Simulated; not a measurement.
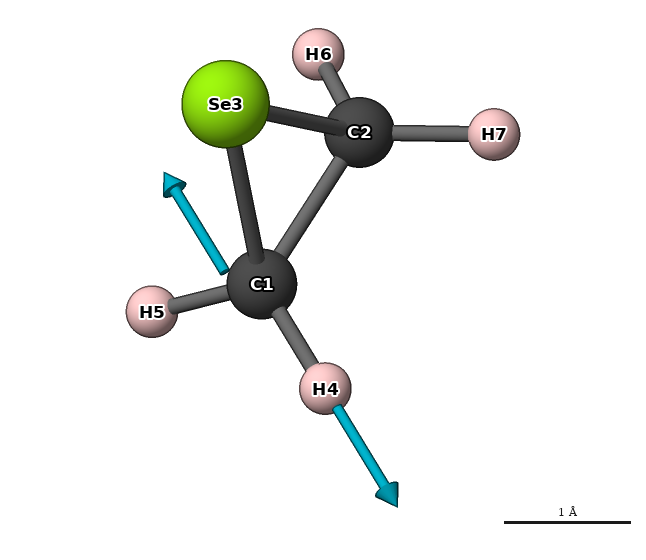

Arrows show the forces on the atoms, 0.7 Å of arrow for 1 eV/Å; forces under a tenth of the largest aren't drawn. Level of theory: PBE0-D4/def2-TZVP.

Which bond do the forces act along most?

Answer. C1–H4, now 1.046 Å: the forces push its atoms apart, so a first step downhill lengthens it.

List the force components in the frame of the picture (x right, y up, z towards the viewer), in eV/Å.

| atom | Fx | Fy | Fz |
| --- | --- | --- | --- |
| C1 | −0.70 | 1.14 | −0.53 |
| C2 | 0.00 | 0.00 | 0.00 |
| Se3 | 0.00 | 0.00 | 0.00 |
| H4 | 0.69 | −1.14 | 0.53 |
| H5 | 0.00 | 0.00 | 0.00 |
| H6 | 0.00 | 0.00 | 0.00 |
| H7 | 0.00 | 0.00 | 0.00 |

The run behind this (7 atoms in its input) took 11 s on 2 threads (processor not recorded). The program was a development build.
